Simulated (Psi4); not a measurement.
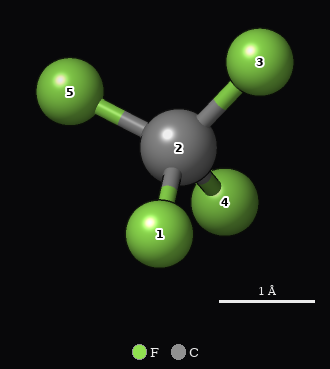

*The input geometry (ball-and-stick view, seen at a tilt; atoms are numbered from 1 in the order of the input).*

Bond lengths as drawn: C–F 1.32 Å.

# Single-point calculation, with input and output: CF4

System: CF4.
Method: PBE/cc-pVTZ, RKS (Psi4 1.11).

The geometry comes from this level: PBE0-D4/def2-TZVP.

Input file (job.py):
```python
import psi4

psi4.set_memory('1600 MB')
psi4.set_num_threads(1)
psi4.core.set_output_file('cf4.out', False)

geom = psi4.geometry("""
0 1
F     -0.850100     0.025300     0.989500
C      0.010000    -0.014700    -0.008300
F      1.157500    -0.501300     0.420100
F     -0.464000    -0.786000    -0.966200
F      0.196600     1.203000    -0.476700
units angstrom
symmetry c1
""")

psi4.set_options(dict(basis='cc-pVTZ', scf_type='df', guess='sap'))

result, w = psi4.energy("pbe", molecule=geom, return_wfn=True)
print('E =', round(result, 9))
```

Machine: 1 thread of Intel Xeon @ 2.50GHz (Skylake/Cascade Lake), 16 GiB of memory available, shared host.

Run as:
```bash
python job.py
```

The program's output:
```
=> Loading Basis Set <=

    Name: CC-PVTZ
    Role: ORBITAL
    Keyword: BASIS

         ---------------------------------------------------------
                                   SCF
                              RKS Reference
                        1 Threads,   1525 MiB Core
         ---------------------------------------------------------

  ==> Geometry <==

    Molecular point group: c1
    Full point group: C1

    Geometry (in Angstrom), charge = 0, multiplicity = 1:

       Center              X                  Y                   Z               Mass
    ------------   -----------------  -----------------  -----------------  -----------------
         F           -0.860100000000     0.040043181323     0.997821590662    18.998403162730
         C            0.000000000000     0.000043181323     0.000021590662    12.000000000000
         F            1.147500000000    -0.486556818677     0.428421590662    18.998403162730
         F           -0.474000000000    -0.771256818677    -0.957878409338    18.998403162730
         F            0.186600000000     1.217743181323    -0.468378409338    18.998403162730

  Running in c1 symmetry.

  Rotational constants: A =      0.19156  B =      0.19156  C =      0.19155 [cm^-1]
  Rotational constants: A =   5742.87692  B =   5742.72500  C =   5742.60713 [MHz]
  Nuclear repulsion =  206.220055212762844

  Charge       = 0
  Multiplicity = 1
  Electrons    = 42
  Nalpha       = 21
  Nbeta        = 21

  ==> Algorithm <==

  SCF Algorithm Type is DF.
  DIIS enabled.
  MOM disabled.
  Fractional occupation disabled.
  Guess Type is SAP.
  Energy threshold   = 1.00e-06
  Density threshold  = 1.00e-06
  Integral threshold = 1.00e-12

  ==> Primary Basis <==

  Basis Set: CC-PVTZ
    Blend: CC-PVTZ
    Number of shells: 50
    Number of basis functions: 150
    Number of Cartesian functions: 175
    Spherical Harmonics?: true
    Max angular momentum: 3

  ==> DFT Potential <==

   => LibXC <=

    Version 7.1.2

   => Composite Functional: PBE <=

    PBE GGA Exchange-Correlation Functional

    Deriv               =              1
    GGA                 =           TRUE
    Meta                =          FALSE

    Exchange Hybrid     =          FALSE
    MP2 Hybrid          =          FALSE

   => Exchange Functionals <=

    1.0000     XC_GGA_X_PBE

   => Correlation Functionals <=

    1.0000     XC_GGA_C_PBE

   => LibXC Density Thresholds  <==

    XC_GGA_C_PBE:  1.00E-12
    XC_GGA_X_PBE:  1.00E-15

   => Molecular Quadrature <=

    Radial Scheme          =       TREUTLER
    Pruning Scheme         =           NONE
    Nuclear Scheme         =       TREUTLER

    Blocking Scheme        =         OCTREE
    BS radius alpha        =              1
    Pruning alpha          =              1
    Radial Points          =             75
    Spherical Points       =            302
    Total Points           =         109090
    Total Blocks           =            878
    Max Points             =            256
    Max Functions          =            150
    Weights Tolerance      =       1.00E-15

   => Loading Basis Set <=

    Name: (CC-PVTZ AUX)
    Role: JKFIT
    Keyword: DF_BASIS_SCF

  ==> Integral Setup <==

  DFHelper Memory: AOs need 0.072 GiB; user supplied 0.744 GiB.
  SCF_SUBTYPE=INCORE selected. In-core MEM_DF algorithm will be used.
  Using in-core AOs.

  ==> MemDFJK: Density-Fitted J/K Matrices <==

    J tasked:                   Yes
    K tasked:                    No
    wK tasked:                   No
    Memory [MiB]:               762
    Algorithm:                 Core
    Schwarz Cutoff:           1E-12
    Mask sparsity (%):       0.0000
    Fitting Condition:        1E-10

   => Auxiliary Basis Set <=

  Basis Set: (CC-PVTZ AUX)
    Blend: CC-PVTZ-JKFIT
    Number of shells: 125
    Number of basis functions: 395
    Number of Cartesian functions: 480
    Spherical Harmonics?: true
    Max angular momentum: 4

  Cached 100.0% of DFT collocation blocks in 0.373 [GiB].

  Minimum eigenvalue in the overlap matrix is 5.4574116368E-03.
  Reciprocal condition number of the overlap matrix is 1.1162100932E-03.
    Using symmetric orthogonalization.

  ==> Pre-Iterations <==

  ==> SAP guess <==

   => Molecular Quadrature <=

    Radial Scheme          =       TREUTLER
    Pruning Scheme         =           NONE
    Nuclear Scheme         =       TREUTLER

    Blocking Scheme        =         OCTREE
    BS radius alpha        =              1
    Pruning alpha          =              1
    Radial Points          =             75
    Spherical Points       =            302
    Total Points           =         109087
    Total Blocks           =            878
    Max Points             =            256
    Max Functions          =            150
    Weights Tolerance      =       1.00E-15

   -------------------------------------------------------
    Irrep   Nso     Nmo     Nalpha   Nbeta   Ndocc  Nsocc
   -------------------------------------------------------
     A        150     150      21      21      21       0
   -------------------------------------------------------
    Total     150     150      21      21      21       0
   -------------------------------------------------------

  ==> Iterations <==

                           Total Energy        Delta E     RMS |[F,P]|

   @DF-RKS iter   1:  -436.76517545513900   -4.36765e+02   8.17381e-03 ADIIS/DIIS
   @DF-RKS iter   2:  -436.69269011803891    7.24853e-02   7.98620e-03 ADIIS/DIIS
   @DF-RKS iter   3:  -437.23421579487325   -5.41526e-01   1.56514e-03 ADIIS/DIIS
   @DF-RKS iter   4:  -437.24467788311750   -1.04621e-02   8.46953e-04 ADIIS/DIIS
   @DF-RKS iter   5:  -437.24862768607585   -3.94980e-03   1.13956e-05 DIIS
   @DF-RKS iter   6:  -437.24862830026819   -6.14192e-07   1.42798e-06 DIIS
   @DF-RKS iter   7:  -437.24862831242996   -1.21618e-08   3.38171e-07 DIIS
  Energy and wave function converged.

  ==> Post-Iterations <==

   Electrons on quadrature grid:
      Ntotal   =   42.0000025998 ; deviation = 2.600e-06

    Orbital Energies [Eh]
    ---------------------

    Doubly Occupied:

       1A    -24.317778     2A    -24.317757     3A    -24.317751
       4A    -24.317738     5A    -10.206012     6A     -1.277370
       7A     -1.163350     8A     -1.163330     9A     -1.163309
      10A     -0.665126    11A     -0.581098    12A     -0.581090
      13A     -0.581084    14A     -0.443027    15A     -0.443020
      16A     -0.422284    17A     -0.422278    18A     -0.422275
      19A     -0.374761    20A     -0.374753    21A     -0.374747

    Virtual:

      22A      0.108632    23A      0.133176    24A      0.133201
      25A      0.133231    26A      0.237229    27A      0.240727
      28A      0.240734    29A      0.240741    30A      0.567594
      31A      0.567599    32A      0.567609    33A      0.602077
      34A      0.602090    35A      0.704201    36A      0.807218
      37A      0.807235    38A      0.817858    39A      0.817866
      40A      0.817875    41A      0.841717    42A      0.841737
      43A      0.841740    44A      1.014665    45A      1.014674
      46A      1.014685    47A      1.416185    48A      1.416206
      49A      1.416217    50A      1.636430    51A      1.780302
      52A      1.780308    53A      1.780319    54A      1.793406
      55A      1.793439    56A      1.793447    57A      1.839095
      58A      1.839102    59A      2.010617    60A      2.010644
      61A      2.010672    62A      2.215784    63A      2.215823
      64A      2.215862    65A      2.393251    66A      2.393282
      67A      2.393314    68A      2.465131    69A      2.767532
      70A      2.767545    71A      2.767554    72A      2.805347
      73A      2.805411    74A      2.901563    75A      2.901569
      76A      3.224423    77A      3.278627    78A      3.278636
      79A      3.278657    80A      3.420209    81A      3.420234
      82A      3.420293    83A      3.440099    84A      3.440118
      85A      3.440124    86A      4.501914    87A      4.596846
      88A      4.596892    89A      4.628796    90A      4.628822
      91A      4.628878    92A      4.669805    93A      4.669829
      94A      4.669834    95A      5.791284    96A      5.791346
      97A      5.791398    98A      6.630575    99A      6.630586
     100A      6.630595   101A      6.670241   102A      6.670271
     103A      6.670286   104A      6.670900   105A      6.673837
     106A      6.673870   107A      6.673884   108A      6.678289
     109A      6.688845   110A      6.688858   111A      6.771733
     112A      6.771742   113A      6.771770   114A      6.826573
     115A      6.934694   116A      6.934701   117A      6.934709
     118A      6.997016   119A      6.997042   120A      7.419519
     121A      7.419540   122A      7.419566   123A      7.420587
     124A      7.420648   125A      7.420748   126A      8.071546
     127A      8.071656   128A      8.119524   129A      8.119609
     130A      8.119670   131A      8.249278   132A      8.249293
     133A      8.249398   134A      8.296409   135A      8.539102
     136A      8.539128   137A      8.539162   138A      8.662766
     139A      8.662771   140A      8.662806   141A      8.862418
     142A      8.862462   143A      8.862496   144A      8.947649
     145A      8.947683   146A     10.185183   147A     10.942545
     148A     10.942718   149A     10.942791   150A     11.856071

    Final Occupation by Irrep:
              A
    DOCC [    21 ]
    NA   [    21 ]
    NB   [    21 ]

  @DF-RKS Final Energy:  -437.24862831242996

   => Energetics <=

    Nuclear Repulsion Energy =            206.2200552127628441
    One-Electron Energy =               -1017.6667870363168049
    Two-Electron Energy =                 421.0677785705521501
    DFT Exchange-Correlation Energy =     -46.8696750594281681
    Empirical Dispersion Energy =           0.0000000000000000
    VV10 Nonlocal Energy =                  0.0000000000000000
    Total Energy =                       -437.2486283124299575

Computation Completed

Properties will be evaluated at   0.000000,   0.000000,   0.000000 [a0]

Properties computed using the SCF density matrix

 Multipole Moments:

 ------------------------------------------------------------------------------------
     Multipole            Electronic (a.u.)      Nuclear  (a.u.)        Total (a.u.)
 ------------------------------------------------------------------------------------

 L = 1.  Multiply by 2.5417464519 to convert [e a0] to [Debye]
 Dipole X            :         -0.0000230           -0.0000000           -0.0000230
 Dipole Y            :          0.0001224            0.0000257            0.0001481
 Dipole Z            :          0.0001005            0.0000129            0.0001134
 Magnitude           :                                                    0.0001879

 ------------------------------------------------------------------------------------

	total time  =          6 seconds =       0.10 minutes
```

Standard output:
```
E = -437.248628312
```

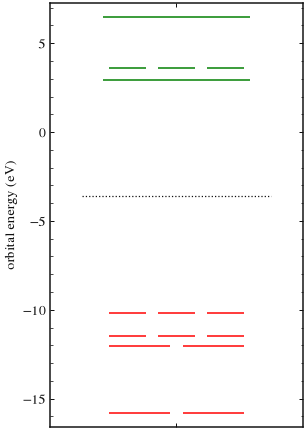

*Orbital energies near the frontier; the dotted line parts filled from empty levels, and levels within 0.02 eV of each other stand side by side.*

Highest filled −10.20 eV, lowest empty 2.96 eV, 13.16 eV apart.

Results in brief:

| quantity | value |
| --- | --- |
| outcome | converged |
| total energy | −437.248628 hartree |
| basis functions | 150 |
| HOMO | −10.20 eV |
| LUMO | 2.96 eV |
| dipole moment | 0.00 D |
| wall time | 6.9 s |
| peak memory | 0.67 GiB |
